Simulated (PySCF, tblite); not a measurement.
# C3H6: protonation, NMR shifts, part 2 of 2

tblite 0.8.0 and PySCF 2.14.0. Atoms count from 0. The steps go on from the part before.

## 10. Harmonic vibrations (C₃H₇+): PBE0-D3(BJ)/def2-SVP

Job settings and geometry (Å):

```
{"job": {"xc": "PBE0", "basis": "def2-SVP", "d3": "d3bj", "grid": 2, "kind": "hessian"}, "charge": 1, "multiplicity": 1}
C      1.375260     0.188539    -0.295263
C      0.179508     0.042138     0.479327
C     -1.168956     0.090972    -0.000716
H      1.237083     0.335073    -1.372289
H      2.050568    -0.665588    -0.066181
H      0.311290    -0.125017     1.561585
H     -1.735733     0.820278     0.620108
H     -1.292287     0.272664    -1.074168
H     -1.662143    -0.857251     0.317276
H      1.956908     1.022717     0.162791
```

What it wrote:

```text
coarse grid: 7600 points
cycle   1  E = -117.9322058895  dE =  3.673e-01  |g| = 3.011e-01  |ddm| = 2.855e+00
cycle   2  E = -117.9214722012  dE =  1.073e-02  |g| = 3.707e-01  |ddm| = 6.465e-01
cycle   3  E = -117.9562838683  dE = -3.481e-02  |g| = 2.595e-02  |ddm| = 3.122e-01
cycle   4  E = -117.9564340173  dE = -1.501e-04  |g| = 1.207e-02  |ddm| = 3.567e-02
cycle   5  E = -117.9564732215  dE = -3.920e-05  |g| = 1.385e-03  |ddm| = 1.185e-02
cycle   6  E = -117.9564737562  dE = -5.347e-07  |g| = 2.797e-04  |ddm| = 1.818e-03
final grid: 71232 points
cycle   7  E = -117.9731187172  dE = -1.472e-05  |g| = 5.100e-03  |ddm| = 1.551e-02
cycle   8  E = -117.9731189244  dE = -2.073e-07  |g| = 5.071e-03  |ddm| = 8.767e-03
cycle   9  E = -117.9731258182  dE = -6.894e-06  |g| = 2.123e-04  |ddm| = 4.385e-03
cycle  10  E = -117.9731258281  dE = -9.859e-09  |g| = 9.291e-05  |ddm| = 2.634e-04
cycle  11  E = -117.9731258303  dE = -2.181e-09  |g| = 1.615e-05  |ddm| = 8.798e-05
cycle  12  E = -117.9731258303  dE = -7.083e-11  |g| = 1.648e-06  |ddm| = 2.008e-05
converged SCF energy = -117.9731258303

mode    cm-1
  1    -135.4
  2      61.5
  3     422.3
  4     621.0
  5     836.4
  6     891.9
  7     895.2
  8    1112.7
  9    1179.2
 10    1208.6
 11    1244.7
 12    1297.5
 13    1346.9
 14    1351.5
 15    1397.2
 16    1445.1
 17    1570.2
 18    2972.1
 19    2986.3
 20    3022.9
 21    3023.9
 22    3155.5
 23    3216.9
 24    3219.5
ZPE 230.965  H(298)-E 246.698  G(298)-E 163.757 kJ/mol  S 278.18 J/(mol K)
```

Wall time 51 s (1 thread of Arm Neoverse V1, shared host); peak memory 1.2 GiB.

Zero-point energy 230.97 kJ/mol (xTB gave 223.89). The log holds an imaginary mode, so this geometry is no minimum and the value is not that of one.

## 11. Single point (C₃H₇+): M06-2X/def2-TZVP

Geometry: PBE0-D3(BJ)/def2-SVP.

Settings changed since step 10:

```diff
@@ -1,2 +1,2 @@
-{"job": {"xc": "PBE0", "basis": "def2-SVP", "d3": "d3bj", "grid": 2, "kind": "hessian"}, "charge": 1, "multiplicity": 1}
+{"job": {"kind": "sp", "xc": "M06-2X", "basis": "def2-TZVP", "grid": 3}, "charge": 1, "multiplicity": 1}
 C      1.375260     0.188539    -0.295263
```

What it wrote:

```text
coarse grid: 32848 points
cycle   1  E = -118.1430541295  dE =  5.418e-01  |g| = 3.279e-01  |ddm| = 1.990e+00
cycle   2  E = -118.1547806907  dE = -1.173e-02  |g| = 2.861e-01  |ddm| = 4.173e-01
cycle   3  E = -118.1744191345  dE = -1.964e-02  |g| = 3.479e-02  |ddm| = 1.705e-01
cycle   4  E = -118.1747271271  dE = -3.080e-04  |g| = 5.583e-03  |ddm| = 3.398e-02
cycle   5  E = -118.1747374974  dE = -1.037e-05  |g| = 1.800e-03  |ddm| = 5.215e-03
cycle   6  E = -118.1747386831  dE = -1.186e-06  |g| = 3.920e-04  |ddm| = 1.843e-03
final grid: 111016 points
cycle   7  E = -118.1751505234  dE = -5.357e-06  |g| = 1.073e-03  |ddm| = 8.532e-03
cycle   8  E = -118.1751506557  dE = -1.323e-07  |g| = 8.567e-04  |ddm| = 1.177e-03
cycle   9  E = -118.1751508159  dE = -1.602e-07  |g| = 7.783e-05  |ddm| = 4.636e-04
cycle  10  E = -118.1751508183  dE = -2.395e-09  |g| = 4.262e-05  |ddm| = 1.161e-04
converged SCF energy = -118.1751508183
```

Wall time 7.1 s (1 thread of Arm Neoverse V1, shared host).

## 12. Protonation: M06-2X/def2-TZVP

This step combines the energies above: geometries from PBE0-D3(BJ)/def2-SVP, zero-point and thermal terms from PBE0-D3(BJ)/def2-SVP.

Job settings and geometry (Å):

```
{"job": {"kind": "pa", "geom": {"xc": "PBE0", "basis": "def2-SVP", "d3": "d3bj", "grid": 1}, "hess": 1, "level": {"xc": "M06-2X", "basis": "def2-TZVP", "grid": 3}}, "charge": 0, "multiplicity": 1}
C      1.359450     0.089744    -0.267950
C      0.282224    -0.107817     0.493339
C     -1.133897    -0.006241     0.032615
H      1.269466     0.350766    -1.327903
H      2.370790    -0.001792     0.137199
H      0.428590    -0.367665     1.549922
H     -1.684220     0.758100     0.606771
H     -1.197152     0.254715    -1.034220
H     -1.670809    -0.957404     0.186478
```

Output (the driver's rows laid out field by field):

```text
protonation site by site, M06-2X/def2-TZVP // PBE0-D3(BJ)/def2-SVP

row 1
  formula                 C3H7
  charge                  1
  multiplicity            1
  smiles                  C[CH+]C
  kept                    yes
  pieces                  1
  point_group             C2
  atom                    0
  element                 C
  faults                  imaginary_mode
  electronic              766.06
  enthalpy                748.01
  free_energy             719.54
  share_gas               1.0
```

Wall time 2.9 min (1 thread of Arm Neoverse V1, shared host).

Energy given off on adding a proton (kJ/mol, gas phase, 298 K for the thermal columns):

| site | product | electronic | enthalpy | free energy |
| --- | --- | --- | --- | --- |
| C0 | C[CH+]C | 766.1 | 748.0 | 719.5 |

The driver flags rows whose values are rough: an imaginary mode (C0).

## 13. NMR shifts: GIAO PBE0/pcSseg-1

Settings changed since step 12:

```diff
@@ -1,2 +1,2 @@
-{"job": {"kind": "pa", "geom": {"xc": "PBE0", "basis": "def2-SVP", "d3": "d3bj", "grid": 1}, "hess": 1, "level": {"xc": "M06-2X", "basis": "def2-TZVP", "grid": 3}}, "charge": 0, "multiplicity": 1}
+{"job": {"kind": "nmr", "xc": "PBE0", "basis": "pcSseg-1", "pop": false}, "charge": 0, "multiplicity": 1}
 C      1.359450     0.089744    -0.267950
```

Method: GIAO PBE0/pcSseg-1 NMR shielding, non-relativistic, gas phase.

What it wrote:

```text
coarse grid: 6984 points
cycle   1  E = -117.6940930434  dE =  8.564e-02  |g| = 3.058e-01  |ddm| = 2.426e+00
cycle   2  E = -117.6934608390  dE =  6.322e-04  |g| = 3.178e-01  |ddm| = 5.076e-01
cycle   3  E = -117.7205474697  dE = -2.709e-02  |g| = 1.057e-02  |ddm| = 2.578e-01
cycle   4  E = -117.7205608107  dE = -1.334e-05  |g| = 7.671e-03  |ddm| = 1.570e-02
cycle   5  E = -117.7205721896  dE = -1.138e-05  |g| = 4.062e-03  |ddm| = 8.587e-03
cycle   6  E = -117.7205763593  dE = -4.170e-06  |g| = 1.914e-04  |ddm| = 2.915e-03
final grid: 65856 points
cycle   7  E = -117.7388170228  dE = -1.451e-05  |g| = 5.702e-03  |ddm| = 1.587e-02
cycle   8  E = -117.7388157049  dE =  1.318e-06  |g| = 6.167e-03  |ddm| = 9.017e-03
cycle   9  E = -117.7388256797  dE = -9.975e-06  |g| = 5.827e-04  |ddm| = 4.773e-03
cycle  10  E = -117.7388257621  dE = -8.232e-08  |g| = 1.450e-04  |ddm| = 5.062e-04
cycle  11  E = -117.7388257674  dE = -5.348e-09  |g| = 1.742e-05  |ddm| = 1.186e-04
cycle  12  E = -117.7388257675  dE = -6.719e-11  |g| = 5.676e-06  |ddm| = 2.018e-05
converged SCF energy = -117.7388257675

GIAO shielding tensors (ppm)
atom      isotropic    diamagn.    paramagn.     s11        s22        s33       span
  0 C       61.104     254.885    -193.781    -53.756     84.793    152.275    206.030
  1 C       41.215     255.956    -214.741    -83.534     46.051    161.128    244.662
  2 C      161.750     247.816     -86.066    149.210    152.155    183.884     34.674
  3 H       25.907      31.031      -5.124     22.817     25.623     29.282      6.465
  4 H       26.030      29.644      -3.614     23.188     25.251     29.651      6.463
  5 H       25.265      30.983      -5.718     23.783     24.178     27.834      4.051
  6 H       29.406      28.906       0.500     26.012     27.226     34.980      8.968
  7 H       29.584      30.293      -0.710     26.494     28.634     33.623      7.129
  8 H       29.408      28.931       0.477     26.013     27.230     34.980      8.967
```

Run time: 2.8 s. Hardware: 1 thread of Arm Neoverse V1, shared host.

The references, computed at this level on geometries of the same kind, shield at (ppm): 1H TMS 31.27, 13C TMS 184.4. Their shielding less the atom's gives the shift. The references are single molecules in the gas phase. Atoms listed in one row are averaged.

| atoms | environment | σ (ppm) | δ (ppm) | δ scaled to CDCl3 |
| --- | --- | --- | --- | --- |
| C1 | alkene CH | 41.2 | 143.2 | 138.5 |
| C0 | terminal =CH2 carbon | 61.1 | 123.3 | 119.2 |
| C2 | allylic methyl carbon | 161.7 | 22.7 | 21.5 |
| H5 | hydrogen on an alkene CH | 25.27 | 6.00 | 5.90 |
| H3 | hydrogen on a terminal =CH2 carbon | 25.91 | 5.36 | 5.30 |
| H4 | hydrogen on a terminal =CH2 carbon | 26.03 | 5.24 | 5.18 |
| H6, H7, H8 | hydrogen on an allylic methyl carbon | 29.47 | 1.80 | 1.92 |

The scaled column applies a straight-line fit of computed shieldings to shifts measured in CDCl3 (root-mean-square error 0.21 ppm for H, 2.0 ppm for C).

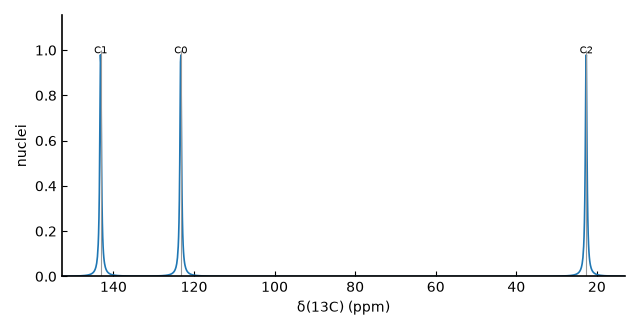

13C lines at the computed shifts, without couplings. Lines are broadened to a width of 0.48 ppm (Lorentzian).

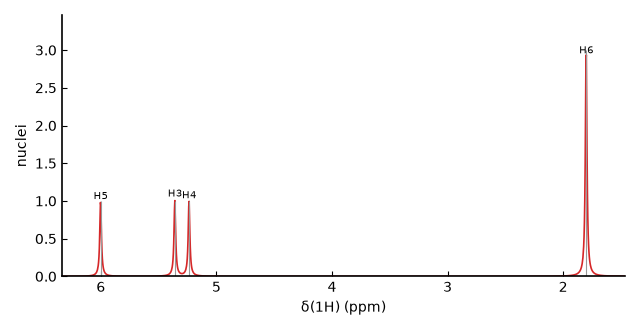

1H lines at the computed shifts, without couplings. Lines are broadened to a width of 0.02 ppm (Lorentzian).

## 14. NMR shifts (C3H7+): GIAO PBE0/pcSseg-1

Job settings and geometry (Å):

```
{"job": {"kind": "nmr", "xc": "PBE0", "basis": "pcSseg-1", "pop": false}, "charge": 1, "multiplicity": 1}
C      1.375260     0.188539    -0.295263
C      0.179508     0.042138     0.479327
C     -1.168956     0.090972    -0.000716
H      1.237083     0.335073    -1.372289
H      2.050568    -0.665588    -0.066181
H      0.311290    -0.125017     1.561585
H     -1.735733     0.820278     0.620108
H     -1.292287     0.272664    -1.074168
H     -1.662143    -0.857251     0.317276
H      1.956908     1.022717     0.162791
```

With the program's defaults for keys left out, this is: GIAO PBE0/pcSseg-1 NMR shielding, non-relativistic, gas phase.

What it wrote:

```text
coarse grid: 7600 points
cycle   1  E = -117.9938364482  dE =  3.893e-01  |g| = 3.085e-01  |ddm| = 2.489e+00
cycle   2  E = -117.9834251966  dE =  1.041e-02  |g| = 3.802e-01  |ddm| = 5.248e-01
cycle   3  E = -118.0184038643  dE = -3.498e-02  |g| = 2.762e-02  |ddm| = 2.543e-01
cycle   4  E = -118.0185605742  dE = -1.567e-04  |g| = 1.371e-02  |ddm| = 3.302e-02
cycle   5  E = -118.0186096997  dE = -4.913e-05  |g| = 1.416e-03  |ddm| = 1.115e-02
cycle   6  E = -118.0186102366  dE = -5.369e-07  |g| = 3.142e-04  |ddm| = 1.554e-03
final grid: 71232 points
cycle   7  E = -118.0355325182  dE = -1.600e-05  |g| = 5.335e-03  |ddm| = 1.588e-02
cycle   8  E = -118.0355324408  dE =  7.739e-08  |g| = 5.410e-03  |ddm| = 7.255e-03
cycle   9  E = -118.0355400045  dE = -7.564e-06  |g| = 2.499e-04  |ddm| = 3.748e-03
cycle  10  E = -118.0355400173  dE = -1.282e-08  |g| = 1.087e-04  |ddm| = 2.635e-04
cycle  11  E = -118.0355400202  dE = -2.893e-09  |g| = 1.791e-05  |ddm| = 8.044e-05
cycle  12  E = -118.0355400203  dE = -8.092e-11  |g| = 1.599e-06  |ddm| = 1.839e-05
converged SCF energy = -118.0355400203

GIAO shielding tensors (ppm)
atom      isotropic    diamagn.    paramagn.     s11        s22        s33       span
  0 C      126.795     252.587    -125.792     71.492    146.945    161.949     90.457
  1 C     -152.813     260.639    -413.452   -383.876   -232.151    157.587    541.463
  2 C      126.816     252.916    -126.101     71.510    146.972    161.965     90.455
  3 H       26.587      28.752      -2.165     23.966     26.710     29.086      5.120
  4 H       26.331      26.159       0.172     23.331     24.831     30.831      7.501
  5 H       18.713      30.031     -11.319      7.487     22.051     26.601     19.114
  6 H       26.344      26.310       0.035     23.334     24.838     30.862      7.528
  7 H       26.588      29.013      -2.425     23.966     26.711     29.087      5.121
  8 H       26.460      26.605      -0.145     23.312     24.943     31.124      7.812
  9 H       26.475      25.729       0.745     23.315     24.955     31.154      7.839
```

Wall time 3.1 s (1 thread of Arm Neoverse V1, shared host).

Shifts follow as δ = σ(reference) − σ, with reference shieldings (ppm) from runs at the same level and on the same kind of geometry: 1H TMS 31.27, 13C TMS 184.4. The references are single molecules in the gas phase. Atoms listed in one row are averaged.

| atoms | environment | σ (ppm) | δ (ppm) |
| --- | --- | --- | --- |
| C1 | carbon bonded to 2 C, H | -152.8 | 337.2 |
| C0, C2 | carbon bonded to C, 3 H | 126.8 | 57.6 |
| H5 | hydrogen on a carbon bonded to 2 C | 18.71 | 12.55 |
| H3, H4, H6, H7, H8, H9 | hydrogen on a carbon bonded to C | 26.46 | 4.80 |

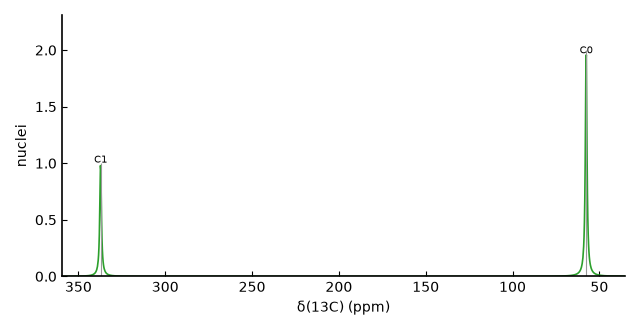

13C lines at the computed shifts, without couplings. Lines are broadened to a width of 1 ppm (Lorentzian).

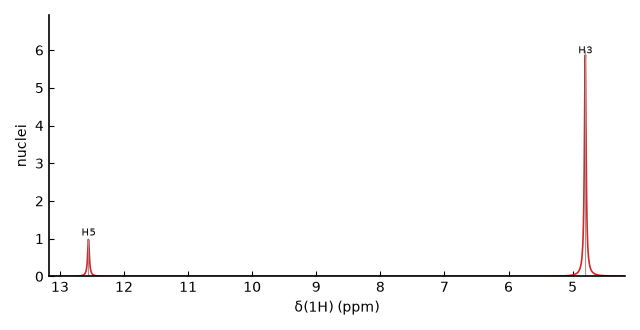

1H lines at the computed shifts, without couplings. Lines are broadened to a width of 0.03 ppm (Lorentzian).

## 15. Spectra of the species

Job settings and geometry (Å):

```
{"job": {"kind": "pa", "geom": {"xc": "PBE0", "basis": "def2-SVP", "d3": "d3bj", "grid": 1}, "hess": 1, "level": {"xc": "M06-2X", "basis": "def2-TZVP", "grid": 3}, "spectra": true}, "charge": 0, "multiplicity": 1}
C      1.359450     0.089744    -0.267950
C      0.282224    -0.107817     0.493339
C     -1.133897    -0.006241     0.032615
H      1.269466     0.350766    -1.327903
H      2.370790    -0.001792     0.137199
H      0.428590    -0.367665     1.549922
H     -1.684220     0.758100     0.606771
H     -1.197152     0.254715    -1.034220
H     -1.670809    -0.957404     0.186478
```

What it wrote:

```text
nmr C=CC +0: GIAO PBE0/pcSseg-1 NMR shielding, non-relativistic, gas phase
nmr C[CH+]C +1: GIAO PBE0/pcSseg-1 NMR shielding, non-relativistic, gas phase
```

This step only lists the spectra that were run on the species above.

## 16. Outcome

This closing draws on all 2 parts.

| quantity | value |
| --- | --- |
| strongest single infrared mode (GFN2-xTB) | 3053 cm⁻¹, 69 km/mol |
| zero-point energy (GFN2-xTB) | 49.1 kcal/mol |
| point group | Cs |
| rotational constants (main isotopes) | 46.71, 9.28, 8.13 GHz |
| proton affinity (−ΔH), C0 (M06-2X/def2-TZVP) | 748.0 kJ/mol |
| 13C shifts against TMS (PBE0/pcSseg-1) | 143.2, 123.3, 22.7 ppm |
| 1H shifts against TMS (PBE0/pcSseg-1, means over atoms taken as alike) | 6.00, 5.36, 5.24, 1.80 ppm |

**Reading.** All 21 modes are real, so the xTB geometry is a minimum. The strongest single mode, at 3053 cm⁻¹, moves mainly H5. GFN2-xTB is a fitted tight-binding method: band positions and strengths are rough. Its intensities can rank the bands wrongly. The optimisation took 2 steps and gained 0.035 eV; among the close pairs (by a distance rule), C0–H3 changed most, from 1.078 to 1.095 Å (PBE0/def2-SVP). The proton affinity (−ΔH) at C0 is 748.0 kJ/mol at M06-2X/def2-TZVP; zero-point and thermal terms move it by -18.1 kJ/mol from the electronic value. The driver flags rows whose values are rough: an imaginary mode (C0). C1 (alkene CH) lies farthest downfield among carbon, at 143.2 ppm; as expected for a trigonal carbon in a double bond. H5 (hydrogen on an alkene CH) lies farthest downfield among hydrogen, at 6.00 ppm; olefinic region. At PBE0/pcSseg-1: The widest tensor belongs to C1: span 245 ppm, with a paramagnetic part of -215 ppm.
